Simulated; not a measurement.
# NaI (model cell, started as CsCl type): following an unstable mode, part 3 of 3

Which phase does NaI (model cell, started as CsCl type) fall into along its unstable mode, and how much energy does it gain?

DFT PBEsol, scalar-relativistic, plane waves, PAW; PAW set soft_1.

So far. Step 5 (Energy along the mode, all amplitudes (two of the runs …): The lowest of the steps tried is the last one, at 0.6 Å, 41.5 meV/atom below the parent; the bottom of the well need not coincide with a step. Step 7 (The new phase in its own primitive cell): The largest force component left is 0.16 meV/Å and the pressure is 0.004 GPa, within the tolerances set. The cell now holds 33.94 Å³/atom. The relaxed cell has a = 5.572, c = 4.372 Å (conventional setting).

The structure was built from a prototype and need not be the compound's stable phase.

### 8. Modes of the new phase, k-mesh 4×4×6

A relaxed structure may still be a saddle point, so its zone-centre modes are computed. The response to a homogeneous field gives the Born charges and the dielectric tensor, and its change with displacement the Raman tensors.

input.yaml reads:

```yaml
crystal:
  lattice:
    - [5.5724438201, 0.0, 0.0]
    - [0.0, 5.5724438201, 0.0]
    - [0.0, 0.0, 4.3715403242]
  atoms:
    - { symbol: Na, position: [0.5, 0.5, 0.0] }
    - { symbol: Na, position: [0.0, 0.0, 0.0] }
    - { symbol: I, position: [0.0, 0.5, 0.6816572239] }
    - { symbol: I, position: [0.5, 0.0, 0.3183427761] }
kpoints:
  mp_grid: { grid: [4, 4, 6] }
hamiltonian:
  xc: pbesol
  pseudopotentials: { kind: paw, paw: { folder: soft_1 }, xc_functional: pbe }
scf:
  occupations: { method: fixed }
output:
  eigenvalues: true
phonons:
  method: dfpt
  dielectric: true
  rigid_motions: translations
  raman: true
```

On the command line:

```bash
> dft run input.yaml --threads 4 --pin off --max-ram 10240MiB --backend cpu --events-out ev --progress --plain --runs-dir out
```

Numbers of over 12 decimals in the logs are rounded to 6 here.

Log:

```text
[...]
Crystal: 4 atoms, lattice volume = 135.746 Å³
Basis set: ecut = 420 eV, 2659 PW (Γ), exchange–correlation on 80×80×60 points (8 copies of the dense FFT grid, shifted against one another)
Bands: 32, of which v1, the nominal top of the filled ones, is band 26 counted from 1 (25 counted from 0)
Symmetry: 16 space group operations
k-points: 42 of 96 (irreducible under 2 space group operations, time reversal used)
[...]
SCF iter   1: F=—  HF=-17823.774316 eV  |F-HF|=—  |Δ(HF+E_count)|=         —  Δρ=6.11e-2  dr2=5.39e0  ethr=3.10e-3  ⟨swp⟩=4.9  Hψ=5286  notcnv=0  defer=161
[...]
SCF iter  11: F=-17821.244234 eV  HF=-17821.244234 eV  |F-HF|=0.00e0  |Δ(HF+E_count)|=  4.11e-10  Δρ=1.79e-7  dr2=2.83e-11  ethr=1.00e-12  ⟨swp⟩=16.8  Hψ=9770  notcnv=0
SCF 1 converged in 11 iterations: F = -17821.244234 eV  dr2 = 2.83e-11
[...]
DFPT response loops at Γ: preconditioner auto → Resta (q_TF=auto, 2.325 Å⁻¹)  ε∞=4.4 (no band partly filled); β = 1.00, the filter's whole step (`scf.mixing.beta` (0.50) is not read by the response loops at its default; to damp them type it under 1.00, their step now; it binds the ground state too); Broyden in place of MSR1
── the response to a field inside a basis, on 6×6×8 k-points: an SCF that follows is theirs, and a resumed run solves both again ──
Bands: 27, of which v1, the nominal top of the filled ones, is band 26 counted from 1 (25 counted from 0)
k-points: 24
[...]
Eigensolver: Dense (24 Hₖ)
SCF iter   1: F=—  HF=-17821.207017 eV  |F-HF|=—  |Δ(HF+E_count)|=         —  Δρ=9.50e-5  dr2=3.64e-6  ethr=1.00e-1
[...]
SCF iter   6: F=-17821.207027 eV  HF=-17821.207027 eV  |F-HF|=1.46e-11  |Δ(HF+E_count)|=  1.13e-10  Δρ=1.02e-7  dr2=1.30e-11  ethr=1.00e-12
SCF 1 converged in 6 iterations: F = -17821.207027 eV  dr2 = 1.30e-11
[...]
WARN: field response: ε∞ stands inside a basis, on 6×6×8 points; the force constants stand on the 4×4×6 k-mesh, whose period is 12.94 times the interband length at k = (0.0000, 0.0000, 0.0000), direct gap 3.098 eV, under 14: take them and everything formed from them as unconverged, and compare with a denser kpoints.mp_grid
SCF converged after 11 iterations
Free energy (F): -17821.244234 eV
[...]
Internal energy: -17821.244234 eV  (E = F + TS)
E sigma→0 (E₀):  -17821.244234 eV
Fermi energy:    3.240353 eV
[...]
--- Band table (eV; the first three rows and the last of 42) ---
  k-point 0: bands = [... 22 lower, 2.6902, 2.8860, 2.8860, 3.2404, 6.3387, 7.0831, 8.7460, 9.7568, ... 2 higher]
  k-point 1: bands = [... 22 lower, 2.1936, 2.7430, 2.8468, 2.8468, 6.9586, 7.2905, 9.5322, 9.9608, ... 2 higher]
  k-point 2: bands = [... 22 lower, 1.7329, 1.9803, 2.7057, 2.7057, 7.8751, 8.0437, 9.7038, 9.7038, ... 2 higher]
  k-point 41: bands = [... 22 lower, 1.5176, 1.5176, 2.3253, 2.3253, 8.7317, 8.7317, 10.3141, 10.3141, ... 2 higher]
--- Phonons (Γ-DFPT): 4 representative perturbations + reference, on 42 of 96 k-points (Σ response iterations 13) ---
  k mesh reduced under 2 symmetry operations, with k and −k counted as one. Each operation leaves every solved perturbation unchanged. A smaller set is not considered because the run solves the response to a homogeneous field
  ASR residual: 3.536e-4 → 0.000e0 eV/Å²; symmetrization residual: 1.077e-5 eV/Å²
  ASR residual per site (eV/Å²): 3.54e-4 3.54e-4 1.06e-5 1.06e-5
  Γ frequencies (cm⁻¹): 0.00 0.00 0.00 52.20 59.61 59.61 68.24 88.64 128.95 128.95 146.70 146.70
  ε∞ (high-frequency dielectric tensor):
        3.469018     0.000000    -0.000000
        0.000000     3.469018     0.000000
       -0.000000     0.000000     3.498730
  ε⁰ (static dielectric tensor: ions relaxed, cell fixed):
        6.772320     0.000000    -0.000000
        0.000000     6.772320     0.000000
       -0.000000     0.000000     9.472714
  ε⁰ − ε∞ (ionic part):
        3.303302     0.000000    -0.000000
        0.000000     3.303302     0.000000
       -0.000000     0.000000     5.973984
  softest optical mode at Γ: 52.20 cm⁻¹; the repairs (sum rule, projections) moved no ω² at Γ by more than (2.39 cm⁻¹)²
  Born effective charges Z* (e; rows j = field, columns β = displacement):
    site 0:
         1.21433    0.00000    0.00000
         0.00000    1.21433    0.00000
        -0.00000    0.00000    1.12256
    site 1:
         1.21433    0.00000    0.00000
         0.00000    1.21433    0.00000
        -0.00000    0.00000    1.12256
    site 2:
        -1.21433   -0.00000    0.00000
        -0.00000   -1.21433   -0.00000
         0.00000   -0.00000   -1.12256
    site 3:
        -1.21433   -0.00000   -0.00000
        -0.00000   -1.21433   -0.00000
         0.00000   -0.00000   -1.12256
  Z* charge neutrality: 1.694e-3 e pre-enforcement
  solved inside a basis spanned on kpoints, on 6×6×8 k-points transformed towards the longest dipole: ε∞ is read to err by 9.8e-3, Z* by 1.8e-2 e (field_mesh: kpoints solves on kpoints); Z* is corrected for what the basis lacks
  Raman tensors (in the event stream and the table raman_tensors.tsv): an entry may err by 2.4e-2 Å², one of the second-order susceptibility by 3.9e-19 pm/V (basis, points and sum rule); their sum over the sites missed zero by 8.882e-16 Å² ahead of its enforcement
  optical modes at Γ without the LO–TO term, one row a degenerate level:
      ω (cm⁻¹)  modes    IR ((D/Å)²/amu)  static Raman (Å⁴/amu)  depolarisation
         52.20      1             0.0000                 7.1755           0.007
         59.61      2             0.0000                 2.0491           0.750
         68.24      1             0.0000                 1.0953           0.750
         88.64      1             2.9873                 0.0000               —
        128.95      2             6.9915                 0.0000               —
        146.70      2             0.0000                 4.2845           0.750
  optical modes at Γ + LO–TO along q̂ = [1.0000, 0.0000, 0.0000]:
      ω (cm⁻¹)  modes    IR ((D/Å)²/amu)  static Raman (Å⁴/amu)  depolarisation
         52.20      1             0.0000                 7.1755           0.007
         59.61      2             0.0000                 2.0491           0.750
         68.24      1             0.0000                 1.0953           0.750
         88.64      1             2.9873                 0.0000               —
        128.95      1             3.4957                 0.0000               —
        146.70      2             0.0000                 4.2845           0.750
        180.17      1             3.4957                 0.0000               —
  optical modes at Γ + LO–TO along q̂ = [0.0000, 1.0000, 0.0000]:
      ω (cm⁻¹)  modes    IR ((D/Å)²/amu)  static Raman (Å⁴/amu)  depolarisation
         52.20      1             0.0000                 7.1755           0.007
         59.61      2             0.0000                 2.0491           0.750
         68.24      1             0.0000                 1.0953           0.750
         88.64      1             2.9873                 0.0000               —
        128.95      1             3.4957                 0.0000               —
        146.70      2             0.0000                 4.2845           0.750
        180.17      1             3.4957                 0.0000               —
  optical modes at Γ + LO–TO along q̂ = [0.0000, 0.0000, 1.0000]:
      ω (cm⁻¹)  modes    IR ((D/Å)²/amu)  static Raman (Å⁴/amu)  depolarisation
         52.20      1             0.0000                 7.1755           0.007
         59.61      2             0.0000                 2.0491           0.750
         68.24      1             0.0000                 1.0953           0.750
        128.95      2             6.9915                 0.0000               —
        145.85      1             2.9873                 0.0000               —
        146.70      2             0.0000                 4.2845           0.750
```

The job ended after 2.1 min (4 threads of AMD EPYC 7R13 (Zen 3), shared host; peak memory 1.7 GiB; 7.8 min of CPU time).

Numbers from this step:

* sum-rule residual before enforcement: 3.54e-4 eV/Å²
* miss of the charge sum rule: 0.001694 e
* estimated error of the dielectric tensor: 0.009753
* estimated error of the Born charges: 0.01837 e
* point group: 4/mmm
* highest optical mode at the zone centre (no LO-TO term): 146.7 cm⁻¹
* lowest optical zone-centre mode: 52.2 cm⁻¹
* mean high-frequency dielectric constant: 3.479
* largest Born charge (third of the trace): 1.184 e
* mean static dielectric constant: 7.672
* top of the zone-centre spectrum with the field: 180.2 cm⁻¹

Without the LO-TO term. Patterns of degenerate modes are one choice out of their space. The modes at Γ (shares of kinetic energy by element, %):

| mode | frequency (cm⁻¹) | symmetry | Na % | I % |
| --- | --- | --- | --- | --- |
| 1 | 0.0 | acoustic | 15 | 85 |
| 2 | 0.0 | acoustic | 15 | 85 |
| 3 | 0.0 | acoustic | 15 | 85 |
| 4 | 52.2 | A1g | 0 | 100 |
| 5 | 59.6 | Eg | 11 | 89 |
| 6 | 59.6 | Eg | 11 | 89 |
| 7 | 68.2 | B1g | 100 | 0 |
| 8 | 88.6 | A2u | 85 | 15 |
| 9 | 128.9 | Eu | 85 | 15 |
| 10 | 128.9 | Eu | 85 | 15 |
| 11 | 146.7 | Eg | 89 | 11 |
| 12 | 146.7 | Eg | 89 | 11 |

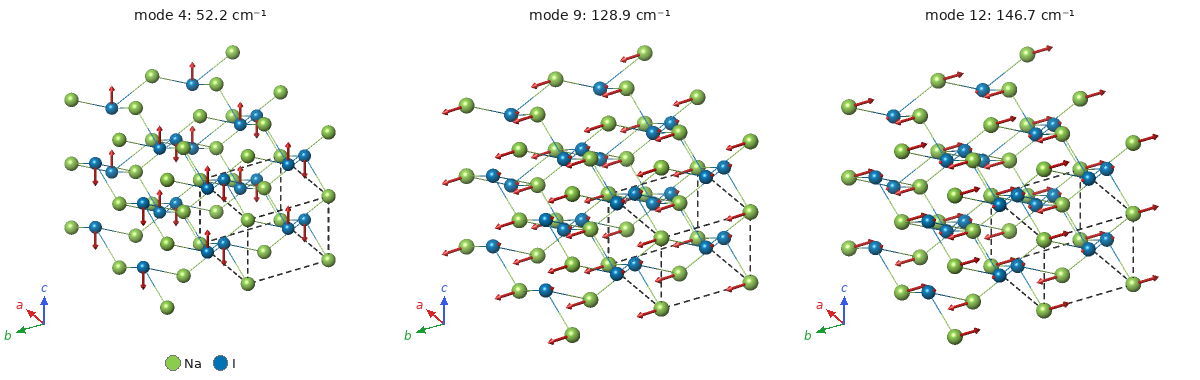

Displacement patterns of modes 4, 9 and 12 at Γ; arrows are exaggerated. 2×2×2 cells are drawn. Some periodic images of atoms are drawn too.

Optical modes at the zone centre, without and with the macroscopic field of the longitudinal modes; each column is sorted by frequency, so a row need not hold one and the same mode. Modes with and without the field, by row:

| rank among optical modes | no field (cm⁻¹) | q along (1, 0, 0) (cm⁻¹) | q along (0, 0, 1) (cm⁻¹) |
| --- | --- | --- | --- |
| 1 | 52.2 | 52.2 | 52.2 |
| 2 | 59.6 | 59.6 | 59.6 |
| 3 | 59.6 | 59.6 | 59.6 |
| 4 | 68.2 | 68.2 | 68.2 |
| 5 | 88.6 | 88.6 | 128.9 |
| 6 | 128.9 | 128.9 | 128.9 |
| 7 | 128.9 | 146.7 | 145.8 |
| 8 | 146.7 | 146.7 | 146.7 |
| 9 | 146.7 | 180.2 | 146.7 |

Born charge (rows field, columns displacement) (e), principal values of the symmetric part by kind of site:

| atom | atoms with these values | low | middle | high | mean |
| --- | --- | --- | --- | --- | --- |
| Na1 | 2 | 1.12 | 1.21 | 1.21 | 1.18 |
| I3 | 2 | -1.21 | -1.21 | -1.12 | -1.18 |

In full for I3:

```
-1.21  0.00  0.00
 0.00 -1.21  0.00
 0.00  0.00 -1.12
```

High-frequency dielectric tensor:

```
3.47 0.00 0.00
0.00 3.47 0.00
0.00 0.00 3.50
```

Static dielectric tensor (ions relaxed, fixed cell):

```
6.77 0.00 0.00
0.00 6.77 0.00
0.00 0.00 9.47
```

Transverse modes. Lines of the infrared spectrum (strongest = 100):

| position (cm⁻¹) | label | relative intensity |
| --- | --- | --- |
| 52 | A1g | 0.0 |
| 60 | Eg | 0.0 |
| 68 | B1g | 0.0 |
| 89 | A2u | 43 |
| 129 | Eu | 100 |
| 147 | Eg | 0.0 |

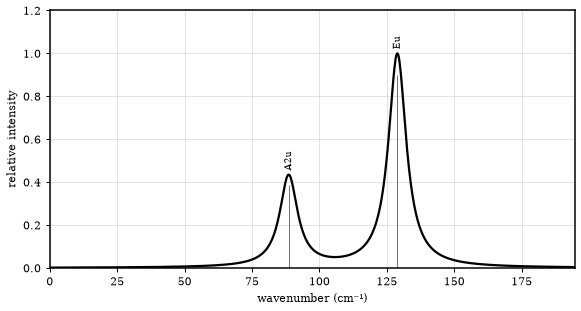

The infrared spectrum, broadened with Lorentzians of width 8 cm⁻¹; bars mark the lines.

Activity x (w_L - w)^4 (n + 1)/w, 532 nm, 300 K; modes without the macroscopic field alone. Raman lines, with heights relative to the strongest:

| position (cm⁻¹) | label | relative intensity |
| --- | --- | --- |
| 52 | A1g | 100 |
| 60 | Eg | 22 |
| 68 | B1g | 9.2 |
| 89 | A2u | 0.0 |
| 129 | Eu | 0.0 |
| 147 | Eg | 9.1 |

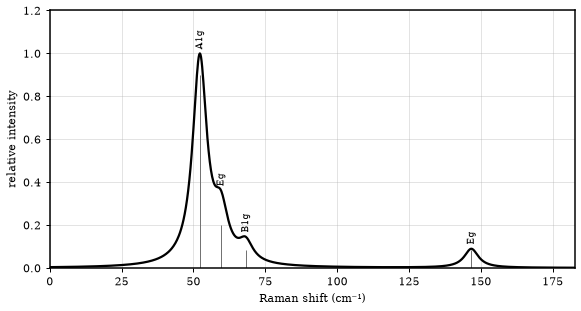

The Raman spectrum, broadened with Lorentzians of width 6 cm⁻¹; bars mark the lines.

Before it was imposed, the acoustic sum rule was missed by 3.5e-4 eV/Å² and the charge sum rule by 0.0017 e. Small misses are needed for a sound result but don't prove that mesh and cutoff are converged. The lowest optical mode is real, 52.2 cm⁻¹.

The log warns of the k mesh: “the force constants stand on the 4×4×6 k-mesh, whose period is 12.94 times the interband length at k = (0.0000, 0.0000, 0.0000), direct gap 3.098 eV, under 14: take them and everything formed from them as unconverged”.

### 9. What came out

```json
{"unstable mode of the parent": "q = (0, -0.5, -0.5), 50i cm⁻¹", "depth at the lowest point sampled": "41.5 meV/atom", "largest atomic shift at that point": "0.6 Å", "space group reached (within 0.01 Å)": "P4/nmm", "energy gained over the parent (first relaxation, on the mesh of the frozen mode)": "58.3 meV/atom", "volume per atom, phase reached": "33.9 Å³", "gap on the k-mesh, phase reached": "3.10 eV", "lowest optical zone-centre mode, phase reached": "52.2 cm⁻¹", "highest optical mode at the zone centre (no LO-TO term), phase reached": "147 cm⁻¹"}
```

Along this mode the structure falls into P4/nmm, 58.3 meV/atom below the parent. At the parent's cell the well is 41.45 meV/atom deep on the steps tried, with its lowest point at a shift of 0.6 Å. That is the last step tried, so the steps alone don't bracket the bottom of the well. Relaxing atoms and cell changes the gain by +16.89 meV/atom against the lowest step (energies at zero smearing). The new phase has no imaginary mode at the zone centre of its cell; other wavevectors were not checked. Of the 2 patterns followed to their end from this parent, this one reaches the lowest energy. Each path keeps the symmetry of its pattern, so a lower phase may lie along a pattern not tried. With the field response the log warns that the k mesh is coarse for the force constants too, so the frequencies may not be converged. Spin-orbit coupling is left out, which can matter for the heavy elements here. The PAW files were made for PBE and serve the other functionals too. The starting cell was built on a prototype and not taken from a measurement, so the phase need not exist.

[Logs are printed without paths, hosts, clocks, repeated set-up lines and the standing remarks that a program may print on its own settings, such as how far it seeks lower states.]

[Hosts, paths, dates, database ids (printed as entryN), source tags and the programs' standing remarks are cut or masked in the printed files.]
